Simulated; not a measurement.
# C2H3O (vinyloxy radical) at UBLYP/aug-cc-pVDZ

Aim: the vertical electron affinity of C2H3O (vinyloxy radical) at UBLYP/aug-cc-pVDZ, from 2 runs. 

The calculation is run with an electronic-structure code.

33 further runs of the same task are left out: 33 set aside as unsound or not needed. Runs told in other sessions of the task aren't counted.

## 1. The structure to begin with

C2H3O has 6 atoms, charge 0, and is taken as a doublet. As SMILES, `C=C[O]`. Geometry: relaxed at PBE0-D4/def2-TZVP.

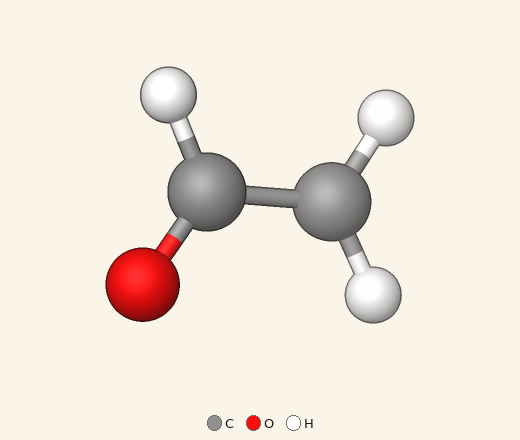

Viewed from a chosen angle; carbon grey, oxygen red, hydrogen white.

## 2. The energy at UBLYP/aug-cc-pVDZ

Contents of in.yaml:

```yaml
crystal:
  periodic: [false, false, false]
  atoms:
    - {symbol: C, position_ang: [-0.535600, 0.055800, -0.481000]}
    - {symbol: C, position_ang: [0.531200, -0.055700, 0.450000]}
    - {symbol: O, position_ang: [0.984900, -1.132800, 0.821000]}
    - {symbol: H, position_ang: [-0.977900, -0.844800, -0.889800]}
    - {symbol: H, position_ang: [-0.912600, 1.024000, -0.787600]}
    - {symbol: H, position_ang: [0.952100, 0.889600, 0.841100]}
basis:
  gaussian: {orbitals: aug-cc-pVDZ}
magnetization: {spin_polarized: true, initial_magnetization: 1}
accuracy: high
hamiltonian: {xc: {name: BLYP}}
output: {orbitals: {seedname: orbitals}}
```

Run with:

```bash
$ dft run in.yaml --threads 1 --pin off --max-ram 2610MiB --events-out events.jsonl --progress --plain --runs-dir runs
```

Output:

```text
Warning: RAYON_NUM_THREADS=1 ignored (pool sized by the plan → 1); use --threads N
Functional definition: BLYP
  name "BLYP"
  parameter beta = 0.0042
  parameter a = 0.04918
  parameter b = 0.132
  parameter c = 0.2533
  parameter d = 0.349
  exchange = b88_x(beta = beta)
  correlation = lyp_c(a = a, b = b, c = c, d = d)
1866 factors; integrals over basis functions are off by at most 2.9e-9 eV
mean field evaluation 1: about -4160.5999 eV, gradient 3.7e1 eV
mean field evaluation 2: about -4138.8563 eV, gradient 7.7e1 eV
mean field evaluation 4: about -4167.1795 eV, gradient 6.8e0 eV
mean field evaluation 8: about -4167.3648 eV, gradient 2.2e-1 eV
mean field evaluation 16: about -4167.3651 eV, gradient 2.8e-5 eV
mean field -4167.36507744 eV, -153.1478418543 hartree, gradient 4.9e-8 eV, S^2 0.757150; 1 other end points of the search recorded, 0 dependent functions left out
reference -4167.36513203 eV, -153.1478438604 hartree; 12, 11 occupied and 84, 85 virtual orbitals, 1866 factors
Total energy: -4167.36513203 eV, -153.1478438604 hartree
```

Wall time 9 s (1 thread of Arm Neoverse V2, shared host); peak memory 0.27 GiB.

## 3. The singlet anion

Contents of in.yaml:

```yaml
crystal:
  periodic: [false, false, false]
  atoms:
    - symbol: C
      position_ang: [-0.535600, 0.055800, -0.481000]
    - symbol: C
      position_ang: [0.531200, -0.055700, 0.450000]
    - symbol: O
      position_ang: [0.984900, -1.132800, 0.821000]
    - symbol: H
      position_ang: [-0.977900, -0.844800, -0.889800]
    - symbol: H
      position_ang: [-0.912600, 1.024000, -0.787600]
    - symbol: H
      position_ang: [0.952100, 0.889600, 0.841100]
basis:
  gaussian:
    orbitals: aug-cc-pVDZ
total_charge: -1
hamiltonian:
  xc: {name: BLYP}
accuracy: high
output:
  orbitals: {seedname: orbitals}
```

Run with:

```bash
$ dft run in.yaml --threads 1 --pin off --max-ram 2610MiB --events-out events.jsonl --progress --plain --runs-dir runs
```

Output:

```text
Warning: RAYON_NUM_THREADS=1 ignored (pool sized by the plan → 1); use --threads N
Functional definition: BLYP
  name "BLYP"
  parameter beta = 0.0042
  parameter a = 0.04918
  parameter b = 0.132
  parameter c = 0.2533
  parameter d = 0.349
  exchange = b88_x(beta = beta)
  correlation = lyp_c(a = a, b = b, c = c, d = d)
1866 factors; integrals over basis functions are off by at most 2.9e-9 eV
mean field evaluation 1: about -4162.6765 eV, gradient 4.8e1 eV
mean field evaluation 2: about -4121.2886 eV, gradient 1.0e2 eV
mean field evaluation 4: about -4167.4621 eV, gradient 2.5e1 eV
mean field evaluation 8: about -4168.9881 eV, gradient 6.2e-1 eV
mean field evaluation 16: about -4168.9848 eV, gradient 2.5e-5 eV
mean field -4168.98477947 eV, -153.2073648062 hartree, gradient 9.1e-8 eV, S^2 0.000000; 0 other end points of the search recorded, 0 dependent functions left out
reference -4168.98482106 eV, -153.2073663346 hartree; 12, 12 occupied and 84, 84 virtual orbitals, 1866 factors
Total energy: -4168.98482106 eV, -153.2073663346 hartree
```

Wall time 5.4 s (1 thread of Arm Neoverse V2, shared host); peak memory 0.22 GiB.

## 4. Summary of results

At UBLYP/aug-cc-pVDZ:

```
                                                            quantity          value
                                         doublet C2H3O: total energy  -153.14784 Eh
                   doublet C2H3O: HOMO energy (highest over α and β)       -5.90 eV
                    doublet C2H3O: LUMO energy (lowest over α and β)       -4.89 eV
                                                 doublet C2H3O: ⟨S²⟩          0.757
                                         singlet anion: total energy  -153.20737 Eh
                                          singlet anion: HOMO energy        1.49 eV
                                          singlet anion: LUMO energy        3.15 eV
singlet anion: HOMO–LUMO gap (to an unbound level, set by the basis)        1.66 eV
                   vertical electron affinity (to the singlet anion)       1.620 eV
```

At fixed nuclei the extra electron is bound by 1.62 eV (156 kJ/mol). The HOMO (singlet anion) lies at positive energy, 1.49 eV, from the functional's self-interaction, a short basis or an electron that isn't bound; only total energies against the neutral tell.
